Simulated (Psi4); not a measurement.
**Energy and gradient calculation, with input and output: AlH₂SBr**

The run: energy and gradient calculation of AlH₂SBr, SMILES [SH][AlH][Br]. Method and program: B3LYP/def2-SVPD, RKS (Psi4 1.11).

The geometry comes from this level: PBE0-D4/def2-TZVP.

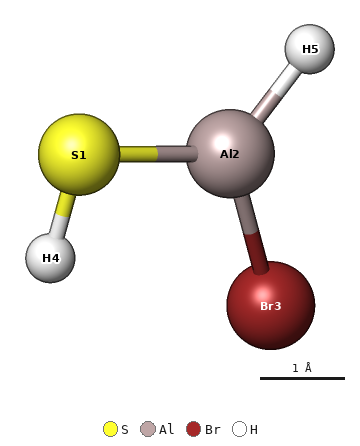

*The structure (ball-and-stick view, seen at a tilt; atoms are numbered from 1 in the order of the input). Sticks mark near contacts.*

Bond lengths as drawn: Al–Br 2.25 Å, Al–H 1.57 Å, Al–S 2.17 Å and H–S 1.34 Å.

**Summary**

- outcome: converged
- total energy: −3215.648966 hartree
- basis functions: 108
- largest force: 0.376 eV/Å
- HOMO: −7.83 eV
- LUMO: −1.58 eV
- dipole moment: 0.24 D
- hardware: 1 thread of Intel Xeon (Granite Rapids), 16 GiB of memory available, shared host
- wall time: 6 s
- peak memory: 0.53 GiB

**Input (job.inp)**
```
memory 1.6 GB

molecule mol {
  S     -1.672800    -0.006500     0.297400
  Al     0.491600     0.125600     0.390900
  Br     1.687800    -0.358500    -1.456100
  H     -1.666700    -0.383200    -0.993500
  H      1.210000     0.548800     1.719900
  symmetry c1
}

set basis def2-SVPD
set scf_type df
set guess sad

e, wfn = gradient('b3lyp', return_wfn=True)
```

Command:
```bash
psi4 -i job.inp -o job.out -n 1
```

**Output**
```
Psi4 1.11 release

gradient() will perform analytic gradient computation.

   => Loading Basis Set <=

    Name: DEF2-SVPD
    Role: ORBITAL
    Keyword: BASIS

         ---------------------------------------------------------
                                   SCF
                              RKS Reference
                        1 Threads,   1525 MiB Core
         ---------------------------------------------------------

  ==> Geometry <==

    Molecular point group: c1
    Full point group: C1

    Geometry (in Angstrom), charge = 0, multiplicity = 1:

       Center              X                  Y                   Z               Mass
    ------------   -----------------  -----------------  -----------------  -----------------
         S           -2.334183438776     0.171816490502     0.970264011304    31.972071174400
         AL          -0.169783438776     0.303916490502     1.063764011304    26.981538530000
         BR           1.026416561224    -0.180183509498    -0.783235988696    78.918337600000
         H           -2.328083438776    -0.204883509498    -0.320635988696     1.007825032230
         H            0.548616561224     0.727116490502     2.392764011304     1.007825032230

  Running in c1 symmetry.

  Rotational constants: A =      0.48971  B =      0.04803  C =      0.04374 [cm^-1]
  Rotational constants: A =  14681.06203  B =   1440.02812  C =   1311.39659 [MHz]
  Nuclear repulsion =  262.475033591060992

  Charge       = 0
  Multiplicity = 1
  Electrons    = 66
  Nalpha       = 33
  Nbeta        = 33

  ==> Algorithm <==

  SCF Algorithm Type is DF.
  DIIS enabled.
  MOM disabled.
  Fractional occupation disabled.
  Guess Type is SAD.
  Energy threshold   = 1.00e-08
  Density threshold  = 1.00e-08
  Integral threshold = 1.00e-12

  ==> Primary Basis <==

  Basis Set: DEF2-SVPD
    Blend: DEF2-SVPD
    Number of shells: 44
    Number of basis functions: 108
    Number of Cartesian functions: 116
    Spherical Harmonics?: true
    Max angular momentum: 2

  ==> DFT Potential <==

   => LibXC <=

    Version 7.1.2

   => Composite Functional: B3LYP <=

    B3LYP Hyb-GGA Exchange-Correlation Functional

    Deriv               =              1
    GGA                 =           TRUE
    Meta                =          FALSE

    Exchange Hybrid     =           TRUE
    MP2 Hybrid          =          FALSE

   => Exchange Functionals <=

    0.0800   Slater exchange
    0.7200         Becke 88

   => Exact (HF) Exchange <=

    0.2000               HF

   => Correlation Functionals <=

    0.1900   Vosko, Wilk & Nusair (VWN5_RPA)
    0.8100   Lee, Yang & Parr

   => LibXC Density Thresholds  <==

    XC_HYB_GGA_XC_B3LYP:  1.00E-15

   => Molecular Quadrature <=

    Radial Scheme          =       TREUTLER
    Pruning Scheme         =           NONE
    Nuclear Scheme         =       TREUTLER

    Blocking Scheme        =         OCTREE
    BS radius alpha        =              1
    Pruning alpha          =              1
    Radial Points          =             75
    Spherical Points       =            302
    Total Points           =         109575
    Total Blocks           =            900
    Max Points             =            256
    Max Functions          =            102
    Weights Tolerance      =       1.00E-15

   => Loading Basis Set <=

    Name: (DEF2-SVPD AUX)
    Role: JKFIT
    Keyword: DF_BASIS_SCF

  ==> Integral Setup <==

  DFHelper Memory: AOs need 0.052 GiB; user supplied 0.854 GiB.
  SCF_SUBTYPE=INCORE selected. In-core MEM_DF algorithm will be used.
  Using in-core AOs.

  ==> MemDFJK: Density-Fitted J/K Matrices <==

    J tasked:                   Yes
    K tasked:                   Yes
    wK tasked:                   No
    Memory [MiB]:               874
    Algorithm:                 Core
    Schwarz Cutoff:           1E-12
    Mask sparsity (%):       2.6749
    Fitting Condition:        1E-10

   => Auxiliary Basis Set <=

  Basis Set: (DEF2-SVPD AUX)
    Blend: DEF2-UNIVERSAL-JKFIT
    Number of shells: 148
    Number of basis functions: 558
    Number of Cartesian functions: 721
    Spherical Harmonics?: true
    Max angular momentum: 5

  Cached 100.0% of DFT collocation blocks in 0.263 [GiB].

  Minimum eigenvalue in the overlap matrix is 1.7645522600E-03.
  Reciprocal condition number of the overlap matrix is 2.6659078174E-04.
    Using symmetric orthogonalization.

  ==> Pre-Iterations <==

  SCF Guess: Superposition of Atomic Densities via on-the-fly atomic UHF (no occupation information).

   -------------------------
    Irrep   Nso     Nmo
   -------------------------
     A        108     108
   -------------------------
    Total     108     108
   -------------------------

  ==> Iterations <==

                           Total Energy        Delta E     RMS |[F,P]|

   @DF-RKS iter SAD: -3213.94413223674610   -3.21394e+03   0.00000e+00
   @DF-RKS iter   1: -3215.26606204827203   -1.32193e+00   1.32093e-02 ADIIS/DIIS
   @DF-RKS iter   2: -3215.22824209490136    3.78200e-02   1.32986e-02 ADIIS/DIIS
   @DF-RKS iter   3: -3215.64078362681039   -4.12542e-01   9.35918e-04 ADIIS/DIIS
   @DF-RKS iter   4: -3215.64792678931371   -7.14316e-03   3.62694e-04 ADIIS/DIIS
   @DF-RKS iter   5: -3215.64891255323892   -9.85764e-04   8.07975e-05 DIIS
   @DF-RKS iter   6: -3215.64896487982969   -5.23266e-05   8.61415e-06 DIIS
   @DF-RKS iter   7: -3215.64896542804263   -5.48213e-07   3.19323e-06 DIIS
   @DF-RKS iter   8: -3215.64896550779758   -7.97550e-08   6.18436e-07 DIIS
   @DF-RKS iter   9: -3215.64896551071024   -2.91266e-09   1.63676e-07 DIIS
   @DF-RKS iter  10: -3215.64896551093261   -2.22371e-10   2.61066e-08 DIIS
   @DF-RKS iter  11: -3215.64896551094080   -8.18545e-12   7.13443e-09 DIIS
  Energy and wave function converged.

  ==> Post-Iterations <==

   Electrons on quadrature grid:
      Ntotal   =   66.0000241217 ; deviation = 2.412e-05

    Orbital Energies [Eh]
    ---------------------

    Doubly Occupied:

       1A   -482.798444     2A    -88.860974     3A    -62.479518
       4A    -56.310505     5A    -56.309228     6A    -56.308925
       7A    -56.091418     8A     -8.696849     9A     -7.954206
      10A     -6.525457    11A     -6.520380    12A     -6.519330
      13A     -5.922286    14A     -5.918690    15A     -5.915802
      16A     -4.188815    17A     -2.747809    18A     -2.744012
      19A     -2.741142    20A     -2.640767    21A     -2.639490
      22A     -2.638651    23A     -2.634566    24A     -2.634562
      25A     -0.780064    26A     -0.738087    27A     -0.448354
      28A     -0.413300    29A     -0.347586    30A     -0.341883
      31A     -0.323016    32A     -0.303866    33A     -0.287592

    Virtual:

      34A     -0.058243    35A     -0.035882    36A     -0.014162
      37A      0.012891    38A      0.029107    39A      0.048568
      40A      0.049270    41A      0.049421    42A      0.063026
      43A      0.065761    44A      0.072909    45A      0.073798
      46A      0.076139    47A      0.106342    48A      0.106605
      49A      0.116697    50A      0.141919    51A      0.166864
      52A      0.167713    53A      0.176391    54A      0.196722
      55A      0.201652    56A      0.225241    57A      0.225355
      58A      0.226759    59A      0.243453    60A      0.249097
      61A      0.274831    62A      0.289996    63A      0.297690
      64A      0.309538    65A      0.328550    66A      0.331431
      67A      0.362450    68A      0.367817    69A      0.372388
      70A      0.399056    71A      0.478076    72A      0.487743
      73A      0.531340    74A      0.556138    75A      0.580932
      76A      0.607997    77A      0.627501    78A      0.663488
      79A      0.706781    80A      0.722345    81A      0.729627
      82A      0.738459    83A      0.763571    84A      0.764001
      85A      0.779270    86A      0.817042    87A      0.856120
      88A      0.872581    89A      0.874197    90A      0.874430
      91A      0.928603    92A      0.981608    93A      1.005018
      94A      1.057671    95A      1.128248    96A      1.235956
      97A      1.253775    98A      1.673264    99A      1.711836
     100A      1.743610   101A      1.775329   102A      2.090010
     103A      2.236047   104A      3.541432   105A      3.547258
     106A      3.570384   107A      3.594419   108A      3.702981

    Final Occupation by Irrep:
              A
    DOCC [    33 ]
    NA   [    33 ]
    NB   [    33 ]

  @DF-RKS Final Energy: -3215.64896551094080

   => Energetics <=

    Nuclear Repulsion Energy =            262.4750335910609920
    One-Electron Energy =               -4993.3941511744451418
    Two-Electron Energy =                1625.0748841224879015
    DFT Exchange-Correlation Energy =    -109.8047320500444641
    Empirical Dispersion Energy =           0.0000000000000000
    VV10 Nonlocal Energy =                  0.0000000000000000
    Total Energy =                      -3215.6489655109407977

Computation Completed

Properties will be evaluated at   0.000000,   0.000000,   0.000000 [a0]

Properties computed using the SCF density matrix

 Multipole Moments:

 ------------------------------------------------------------------------------------
     Multipole            Electronic (a.u.)      Nuclear  (a.u.)        Total (a.u.)
 ------------------------------------------------------------------------------------

 L = 1.  Multiply by 2.5417464519 to convert [e a0] to [Debye]
 Dipole X            :         10.1741921          -10.2215418           -0.0473497
 Dipole Y            :         -1.7091252            1.7305892            0.0214640
 Dipole Z            :         -7.5039943            7.5816280            0.0776337
 Magnitude           :                                                    0.0934327

 ------------------------------------------------------------------------------------

	total time  =          3 seconds =       0.05 minutes

         ------------------------------------------------------------
                                   SCF GRAD
         ------------------------------------------------------------

  ==> Geometry <==

    Molecular point group: c1
    Full point group: C1

    Geometry (in Angstrom), charge = 0, multiplicity = 1:

       Center              X                  Y                   Z               Mass
    ------------   -----------------  -----------------  -----------------  -----------------
         S           -2.334183438776     0.171816490502     0.970264011304    31.972071174400
         AL          -0.169783438776     0.303916490502     1.063764011304    26.981538530000
         BR           1.026416561224    -0.180183509498    -0.783235988696    78.918337600000
         H           -2.328083438776    -0.204883509498    -0.320635988696     1.007825032230
         H            0.548616561224     0.727116490502     2.392764011304     1.007825032230

  Nuclear repulsion =  262.475033591060992

  ==> Basis Set <==

  Basis Set: DEF2-SVPD
    Blend: DEF2-SVPD
    Number of shells: 44
    Number of basis functions: 108
    Number of Cartesian functions: 116
    Spherical Harmonics?: true
    Max angular momentum: 2

  ==> DFJKGrad: Density-Fitted SCF Gradients <==

    Gradient:                    1
    J tasked:                  Yes
    K tasked:                  Yes
    wK tasked:                  No
    Integrals threads:           1
    Memory [MiB]:             1144
    Schwarz Cutoff:          1E-12
    Fitting Condition:       1E-10

   => Auxiliary Basis Set <=

  Basis Set: (DEF2-SVPD AUX)
    Blend: DEF2-UNIVERSAL-JKFIT
    Number of shells: 148
    Number of basis functions: 558
    Number of Cartesian functions: 721
    Spherical Harmonics?: true
    Max angular momentum: 5

  ==> DFT Potential <==

   => LibXC <=

    Version 7.1.2

   => Composite Functional: B3LYP <=

    B3LYP Hyb-GGA Exchange-Correlation Functional

    Deriv               =              1
    GGA                 =           TRUE
    Meta                =          FALSE

    Exchange Hybrid     =           TRUE
    MP2 Hybrid          =          FALSE

   => Exchange Functionals <=

    0.0800   Slater exchange
    0.7200         Becke 88

   => Exact (HF) Exchange <=

    0.2000               HF

   => Correlation Functionals <=

    0.1900   Vosko, Wilk & Nusair (VWN5_RPA)
    0.8100   Lee, Yang & Parr

   => LibXC Density Thresholds  <==

    XC_HYB_GGA_XC_B3LYP:  1.00E-15

   => Molecular Quadrature <=

    Radial Scheme          =       TREUTLER
    Pruning Scheme         =           NONE
    Nuclear Scheme         =       TREUTLER

    Blocking Scheme        =         OCTREE
    BS radius alpha        =              1
    Pruning alpha          =              1
    Radial Points          =             75
    Spherical Points       =            302
    Total Points           =         109575
    Total Blocks           =            900
    Max Points             =            256
    Max Functions          =            102
    Weights Tolerance      =       1.00E-15

  -Total Gradient:
     Atom            X                  Y                   Z
    ------   -----------------  -----------------  -----------------
       1        0.005301465882    -0.001019651168    -0.004306702486
       2       -0.003949882894    -0.001871295791    -0.005864645389
       3       -0.003239955680     0.001164320421     0.004546668563
       4        0.001389454696     0.001581945577     0.005167126830
       5        0.000348102792     0.000160320343     0.000537877751

	total time  =          1 seconds =       0.02 minutes

    Psi4 run time: 0:00:04.92
```

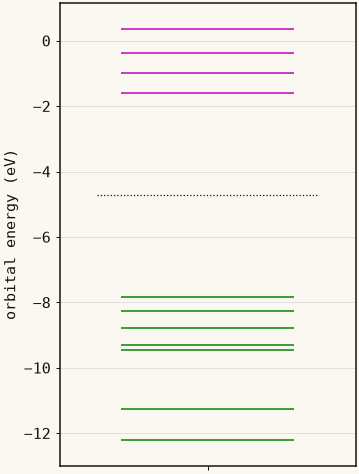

*Orbital energies near the frontier; the dotted line parts filled from empty levels, and levels within 0.02 eV of each other stand side by side.*

Highest filled −7.83 eV, lowest empty −1.58 eV, 6.25 eV apart.
